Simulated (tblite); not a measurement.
**Run report: C6H12OSSi, geometry relaxation (part 1 of 2)**

C6H12OSSi, computed with GFN2-xTB geometry optimisation, gas phase (tblite 0.8.0).

It belongs to a series of runs on one base structure; here: H on Si replaced by COCH3.

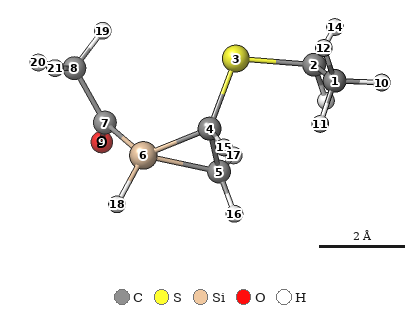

Figure 1. The starting structure (ball-and-stick view, seen at a tilt; atoms are numbered from 1 in the order of the input). Bond lengths as drawn: C–C 1.50 to 1.52 Å, C–H 1.08 to 1.14 Å, C–O 1.24 Å, C–S 1.79 to 1.86 Å, C–Si 1.81 to 1.88 Å and H–Si 1.49 Å.

Summary:

| quantity | value |
| --- | --- |
| outcome | converged |
| total energy | −759.7370 eV |
| hardware | 1 CPU thread, shared host |
| wall time | 3.4 s |
| peak memory | 0.18 GiB |

The input:
```
{"job": {"kind": "relax", "xc": "GFN2-xTB", "basis": "xTB"}, "charge": 0, "multiplicity": 1}
C     -3.394300    -0.543100     0.230700
C     -2.364200    -0.911500    -0.809200
S     -0.705500    -1.137500    -0.009000
C     -0.212100     0.486000     0.553700
C      0.103000     1.533100    -0.500700
Si     1.499600     1.066800     0.671200
C      2.896700     0.282500    -0.187100
C      3.381200    -1.038300     0.336600
O      3.478900     0.765900    -1.166600
H     -4.378000    -0.454100    -0.288500
H     -3.187700     0.453600     0.674200
H     -3.527900    -1.345200     1.006200
H     -2.308700    -0.035500    -1.478200
H     -2.670000    -1.773300    -1.391500
H     -0.938500     0.922000     1.309200
H     -0.303700     2.540200    -0.402000
H      0.213100     1.188800    -1.548900
H      1.779400     2.179800     1.625300
H      2.823600    -1.890400    -0.128400
H      4.457900    -1.192200     0.063700
H      3.348400    -1.080600     1.438800
```

The first line tells a small driver script what to run in tblite; the rest is the geometry in Å.

Launch command:
```bash
OMP_NUM_THREADS=1 python <driver script> task.json out
```

The program's output:
```
step      E/eV     max force
  0    -758.80118    3.805
  1    -759.17341    2.965
  2    -759.27708    1.445
  3    -759.33868    0.569
  4    -759.38296    0.390
  5    -759.41204    0.493
  6    -759.43737    0.343
  7    -759.45495    0.260
  8    -759.46804    0.245
  9    -759.47724    0.239
 10    -759.48567    0.264
 11    -759.49324    0.196
 12    -759.49806    0.114
 13    -759.50079    0.119
 14    -759.50329    0.107
 15    -759.50652    0.142
 16    -759.51010    0.144
 17    -759.51277    0.109
 18    -759.51418    0.074
 19    -759.51519    0.069
 20    -759.51651    0.094
 21    -759.51818    0.097
 22    -759.51996    0.084
 23    -759.52161    0.080
 24    -759.52329    0.085
 25    -759.52516    0.105
 26    -759.52705    0.098
 27    -759.52853    0.074
 28    -759.52956    0.068
 29    -759.53055    0.077
 30    -759.53186    0.092
 31    -759.53355    0.119
 32    -759.53533    0.118
 33    -759.53698    0.103
 34    -759.53872    0.102
 35    -759.54044    0.097
 36    -759.54196    0.091
 37    -759.54331    0.090
 38    -759.54460    0.095
 39    -759.54605    0.113
 40    -759.54783    0.105
 41    -759.54989    0.096
 42    -759.55190    0.088
 43    -759.55360    0.088
 44    -759.55484    0.083
 45    -759.55561    0.063
 46    -759.55598    0.069
 47    -759.55660    0.051
 48    -759.55716    0.049
 49    -759.55777    0.076
 50    -759.55859    0.099
 51    -759.55948    0.095
 52    -759.56046    0.071
 53    -759.56151    0.067
 54    -759.56274    0.072
 55    -759.56403    0.085
 56    -759.56512    0.068
 57    -759.56592    0.073
 58    -759.56661    0.069
 59    -759.56735    0.060
 60    -759.56815    0.066
 61    -759.56893    0.051
 62    -759.56962    0.060
 63    -759.57028    0.058
 64    -759.57097    0.074
 65    -759.57162    0.078
 66    -759.57228    0.068
 67    -759.57294    0.072
 68    -759.57371    0.073
 69    -759.57440    0.074
 70    -759.57561    0.099
 71    -759.57689    0.098
 72    -759.57821    0.082
 73    -759.57936    0.066
 74    -759.58056    0.088
 75    -759.58194    0.097
 76    -759.58329    0.086
 77    -759.58421    0.087
 78    -759.58506    0.055
 79    -759.58576    0.054
 80    -759.58646    0.064
 81    -759.58721    0.063
 82    -759.58774    0.045
 83    -759.58806    0.036
 84    -759.58832    0.038
 85    -759.58859    0.043
 86    -759.58891    0.045
 87    -759.58933    0.049
 88    -759.58991    0.051
 89    -759.59074    0.074
 90    -759.59186    0.092
 91    -759.59327    0.097
 92    -759.59512    0.088
 93    -759.59730    0.117
 94    -759.59919    0.183
 95    -759.60073    0.327
 96    -759.60296    0.101
 97    -759.60484    0.101
 98    -759.60817    0.162
 99    -759.61186    0.312
100    -759.61779    0.165
101    -759.61304    0.845
102    -759.62458    0.128
103    -759.62727    0.102
104    -759.63192    0.317
105    -759.63501    0.317
106    -759.64002    0.218
107    -759.64302    0.222
108    -759.64620    0.279
109    -759.64694    0.354
110    -759.64947    0.166
111    -759.65090    0.205
112    -759.65257    0.188
113    -759.65395    0.126
114    -759.65533    0.117
115    -759.65773    0.115
116    -759.66057    0.110
117    -759.66403    0.145
118    -759.66213    0.752
119    -759.66882    0.100
120    -759.67080    0.101
121    -759.67558    0.244
122    -759.67762    0.201
123    -759.68202    0.087
124    -759.68536    0.223
125    -759.68821    0.145
126    -759.68932    0.385
127    -759.69141    0.181
128    -759.69313    0.177
129    -759.69410    0.060
130    -759.69477    0.087
131    -759.69538    0.045
132    -759.69588    0.054
133    -759.69660    0.085
134    -759.69729    0.090
135    -759.69799    0.088
136    -759.69877    0.067
137    -759.69991    0.083
138    -759.70135    0.101
139    -759.70298    0.096
140    -759.70376    0.194
141    -759.70593    0.103
142    -759.70778    0.099
143    -759.71086    0.131
144    -759.71269    0.108
145    -759.71532    0.090
146    -759.71784    0.121
147    -759.71707    0.236
148    -759.72012    0.060
149    -759.72114    0.083
150    -759.72320    0.076
151    -759.72408    0.086
152    -759.72517    0.127
153    -759.72575    0.101
154    -759.72629    0.123
155    -759.72685    0.094
156    -759.72766    0.078
157    -759.72865    0.064
158    -759.72931    0.056
159    -759.72975    0.045
160    -759.73013    0.041
161    -759.73044    0.030
162    -759.73072    0.028
163    -759.73090    0.034
164    -759.73105    0.032
165    -759.73119    0.032
166    -759.73134    0.033
167    -759.73147    0.036
168    -759.73157    0.043
169    -759.73164    0.046
170    -759.73174    0.050
171    -759.73189    0.050
172    -759.73214    0.050
173    -759.73250    0.044
174    -759.73295    0.047
175    -759.73347    0.046
176    -759.73407    0.059
177    -759.73475    0.082
178    -759.73541    0.051
179    -759.73581    0.084
180    -759.73614    0.035
181    -759.73631    0.032
182    -759.73653    0.030
183    -759.73665    0.023
184    -759.73675    0.019
185    -759.73679    0.017
186    -759.73684    0.019
187    -759.73691    0.017
188    -759.73698    0.014
189    -759.73702    0.011
190    -759.73705    0.009
```

Trajectory as extended XYZ (Å, eV, eV/Å), 10 of the 191 frames kept, from step=0 to step=190:
```
21
Properties=species:S:1:pos:R:3:forces:R:3 step=0 energy=-758.80118
C    -3.3943   -0.5431    0.2307   -1.3100  -0.2690   0.3630
C    -2.3642   -0.9115   -0.8092    0.1230   1.3800   0.2350
S    -0.7055   -1.1375   -0.0090   -0.1830  -0.7620  -0.3600
C    -0.2121    0.4860    0.5537   -3.3480   0.3380   0.6820
C     0.1030    1.5331   -0.5007    0.7220   0.4770  -1.0520
Si    1.4996    1.0668    0.6712    0.4190   2.5110   1.0320
C     2.8967    0.2825   -0.1871    2.8610  -1.0040  -2.2990
C     3.3812   -1.0383    0.3366    1.0310  -0.9110   0.1510
O     3.4789    0.7659   -1.1666   -1.1290  -0.2700   1.4740
H    -4.3780   -0.4541   -0.2885    0.5320  -0.0110   0.3710
H    -3.1877    0.4536    0.6742   -0.0150  -0.8550  -0.0320
H    -3.5279   -1.3452    1.0062    0.3500   0.9210  -0.5590
H    -2.3087   -0.0355   -1.4782    0.3760  -0.3950  -0.0390
H    -2.6700   -1.7733   -1.3915    0.4520  -0.2610   0.2160
H    -0.9385    0.9220    1.3092    0.7830  -0.8220  -0.5950
H    -0.3037    2.5402   -0.4020   -0.3060  -0.5360  -0.1630
H     0.2131    1.1888   -1.5489   -0.3460   0.2750   0.7720
H     1.7794    2.1798    1.6253   -0.0080  -0.6710  -0.2150
H     2.8236   -1.8904   -0.1284    0.2160   0.8090   0.5620
H     4.4579   -1.1922    0.0637   -0.8300   0.1590  -0.0240
H     3.3484   -1.0806    1.4388   -0.3890  -0.1020  -0.5200
21
Properties=species:S:1:pos:R:3:forces:R:3 step=21 energy=-759.51818
C    -3.4143   -0.5263    0.2297   -0.0050  -0.0260  -0.0170
C    -2.3329   -0.8359   -0.7864    0.0840   0.0110   0.0210
S    -0.6871   -1.1262   -0.0267   -0.0720  -0.0070  -0.0380
C    -0.2716    0.5319    0.5262   -0.0600  -0.0190   0.0160
C     0.0485    1.5924   -0.5445    0.0040  -0.0020  -0.0200
Si    1.5031    1.1870    0.5802    0.0000   0.0560   0.0120
C     2.9895    0.2519   -0.2064   -0.0660  -0.0050  -0.0070
C     3.4263   -1.0682    0.3555   -0.0060  -0.0020  -0.0060
O     3.5560    0.7604   -1.1453    0.0690   0.0490  -0.0480
H    -4.3712   -0.4528   -0.2828   -0.0430   0.0320   0.0320
H    -3.2207    0.4145    0.7400    0.0120   0.0100  -0.0210
H    -3.4779   -1.3158    0.9746    0.0160  -0.0240   0.0020
H    -2.2210   -0.0234   -1.5072    0.0160  -0.0630   0.0270
H    -2.5554   -1.7646   -1.3129    0.0400   0.0460  -0.0120
H    -0.9526    0.8593    1.3039    0.0360  -0.0430  -0.0020
H    -0.5216    2.5113   -0.4887    0.0420  -0.0110   0.0260
H     0.0909    1.2140   -1.5596   -0.0190   0.0140   0.0160
H     1.8514    2.0208    1.7202   -0.0040   0.0050  -0.0250
H     2.7709   -1.8343   -0.0542   -0.0810  -0.0180  -0.0120
H     4.4466   -1.2809    0.0482    0.0510  -0.0610  -0.0060
H     3.3340   -1.0982    1.4358   -0.0160   0.0570   0.0640
21
Properties=species:S:1:pos:R:3:forces:R:3 step=42 energy=-759.55190
C    -3.3409   -0.5508    0.2258   -0.0090   0.0080  -0.0190
C    -2.2693   -0.8332   -0.8113   -0.0520  -0.0160   0.0040
S    -0.6222   -1.1551   -0.0824    0.0400   0.0550   0.0040
C    -0.2098    0.4885    0.5293    0.0240   0.0040  -0.0190
C    -0.0202    1.5963   -0.5265   -0.0360  -0.0060   0.0270
Si    1.5329    1.2448    0.4686   -0.0070  -0.0530   0.0250
C     3.0397    0.2820   -0.2456   -0.0300  -0.0400  -0.0440
C     3.2934   -1.0621    0.3665   -0.0160  -0.0330   0.0600
O     3.7473    0.7598   -1.0995   -0.0020   0.0450   0.0080
H    -4.3043   -0.4516   -0.2723   -0.0050   0.0050   0.0260
H    -3.1374    0.3756    0.7609    0.0210  -0.0400  -0.0190
H    -3.4043   -1.3644    0.9470    0.0350   0.0310  -0.0390
H    -2.1674   -0.0077   -1.5171    0.0310   0.0210   0.0570
H    -2.5059   -1.7380   -1.3697    0.0380  -0.0470   0.0140
H    -0.8465    0.7438    1.3685    0.0150   0.0190  -0.0320
H    -0.5970    2.4967   -0.3664   -0.0200   0.0300  -0.0330
H    -0.0713    1.2627   -1.5552    0.0070   0.0160  -0.0010
H     1.8833    2.1008    1.5904   -0.0060   0.0410   0.0070
H     2.4525   -1.7087    0.1253   -0.0370  -0.0460  -0.0430
H     4.2232   -1.5032    0.0157   -0.0100   0.0130  -0.0700
H     3.3152   -0.9592    1.4477    0.0190  -0.0050   0.0860
21
Properties=species:S:1:pos:R:3:forces:R:3 step=63 energy=-759.57028
C    -3.2701   -0.5877    0.2253   -0.0030  -0.0110  -0.0020
C    -2.2012   -0.8509   -0.8150    0.0390  -0.0060  -0.0100
S    -0.5562   -1.1160   -0.0604    0.0000  -0.0130   0.0010
C    -0.2246    0.5446    0.5412    0.0050   0.0240   0.0170
C    -0.0333    1.6345   -0.5281    0.0330   0.0280  -0.0200
Si    1.5148    1.2927    0.4878    0.0210   0.0070  -0.0220
C     2.9923    0.2676   -0.1999   -0.0020  -0.0230  -0.0530
C     3.1867   -1.1172    0.3462   -0.0090  -0.0010  -0.0050
O     3.7492    0.7626   -1.0019    0.0050   0.0150   0.0220
H    -4.2385   -0.4742   -0.2562   -0.0300  -0.0110  -0.0050
H    -3.0534    0.3231    0.7787   -0.0140   0.0270  -0.0110
H    -3.3187   -1.4129    0.9312   -0.0280  -0.0350   0.0080
H    -2.1059   -0.0210   -1.5151   -0.0090   0.0250   0.0070
H    -2.4041   -1.7627   -1.3749   -0.0040  -0.0280   0.0240
H    -0.8888    0.8014    1.3559   -0.0010  -0.0150   0.0360
H    -0.6031    2.5420   -0.3756    0.0010   0.0010   0.0020
H    -0.0968    1.2994   -1.5552    0.0380  -0.0220  -0.0080
H     1.8687    2.2430    1.5289    0.0020  -0.0020   0.0160
H     2.2854   -1.7072    0.1854   -0.0080   0.0560   0.0000
H     4.0422   -1.6027   -0.1196   -0.0140   0.0100  -0.0050
H     3.3467   -1.0412    1.4207   -0.0230  -0.0250   0.0060
```

Hardware used: one thread of Arm Neoverse N1. The machine was shared with other jobs.
